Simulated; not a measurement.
The calculation's input:

```
crystal:
  periodic: [false, false, false]
  atoms:
    - {symbol: Si, position_ang: [-0.211500, 0.572568, 0.456953]}
    - {symbol: O, position_ang: [1.452478, -0.667546, 0.302923]}
    - {symbol: C, position_ang: [-0.998670, 0.392102, -1.039548]}
    - {symbol: H, position_ang: [1.212054, -0.980569, -0.587608]}
    - {symbol: H, position_ang: [0.602293, 1.737175, 0.847636]}
    - {symbol: Cl, position_ang: [-0.861801, -0.419604, 2.148341]}
    - {symbol: H, position_ang: [1.428663, -1.424859, 0.903781]}
    - {symbol: H, position_ang: [-0.860595, 1.143345, -1.809307]}
    - {symbol: H, position_ang: [-1.763023, -0.352612, -1.223271]}
basis:
  gaussian: {orbitals: def2-TZVPP}
hamiltonian: {xc: pbe0, dispersion: d4}
output: {orbitals: {seedname: orbitals}}
```

Run with:

```sh
dft run in.yaml --threads 4 --pin off --events-out ev --progress --plain --max-ram 9574MiB
```

The product side of a reaction path; geometry: PBE0-D4/def2-TZVP.

Level of theory: RKS PBE0-D4/def2-TZVPP.

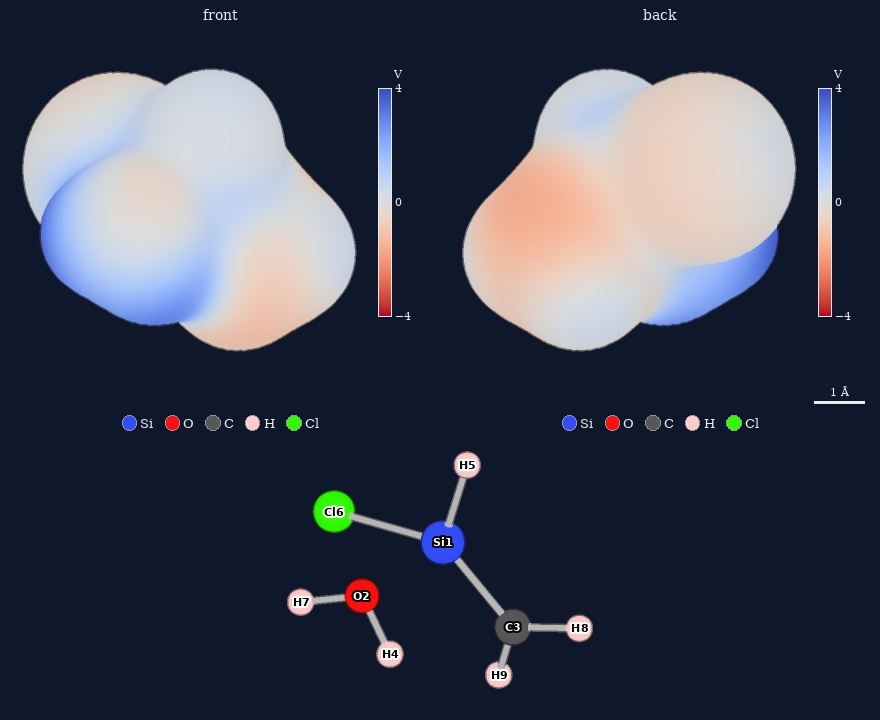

CH₃ClSi···H₂O. The electrostatic potential painted on the density surface at 0.002 e/bohr³, seen from the front and from behind; red is negative and blue positive. The bare structure is drawn below in the same view.

### Where is the surface potential most negative and most positive?

The most negative region (about −1.5 V) lies over the π face of C3, the most positive (about +3.4 V) over H7.

Time and hardware: the PBE0-D4/def2-TZVPP run behind this (9 atoms in its input) took 2.1 s of wall time on 4 threads of Arm Neoverse V2. The host was shared with other jobs. The program was a development build.
